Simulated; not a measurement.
# Work function of Pb(110) under O

PBE in the unnamed code; the work function is that of the covered face.

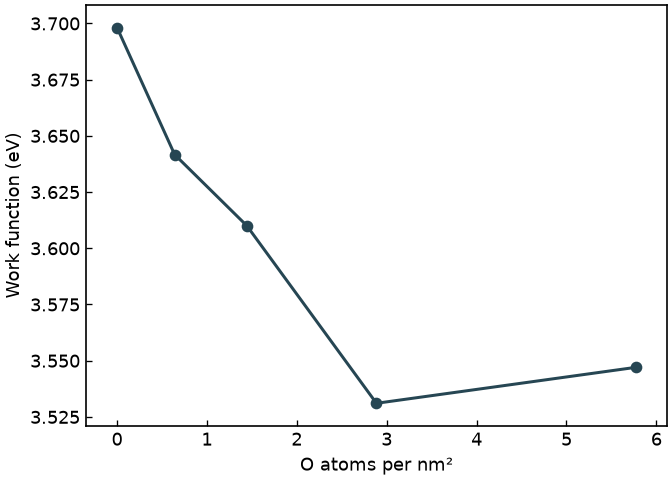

The clean face has 3.70 eV. With O the work function falls to 3.53 eV at 2.9 per nm², and then rises again to 3.55 eV. Whether layers this dense form on the real surface isn't tested.

| O per nm² | work function (eV) |
| --- | --- |
| 0.00 | 3.70 |
| 0.64 | 3.64 |
| 1.44 | 3.61 |
| 2.89 | 3.53 |
| 5.77 | 3.55 |

Values given without a source come from calculations.

Measured cost of this study's runs, whether or not they are used above (unnamed code, PBE, cutoff 420 eV), all on 4 threads of Arm Neoverse V1, shared host:

| run | formula | atoms | k-mesh | wall time |
| --- | --- | --- | --- | --- |
| relaxation of atoms | Pb | 5 | 6×9×1 | 31 s |
| relaxation of atoms | Pb45O | 46 | 2×3×1 | 41 min |
| relaxation of atoms and DOS | Pb20O | 21 | 3×5×1 | 7.8 min |
| relaxation of atoms and DOS | Pb10O | 22 | 3×5×1 | 7.3 min |
| relaxation of atoms | Pb5O | 6 | 6×9×1 | 71 s |
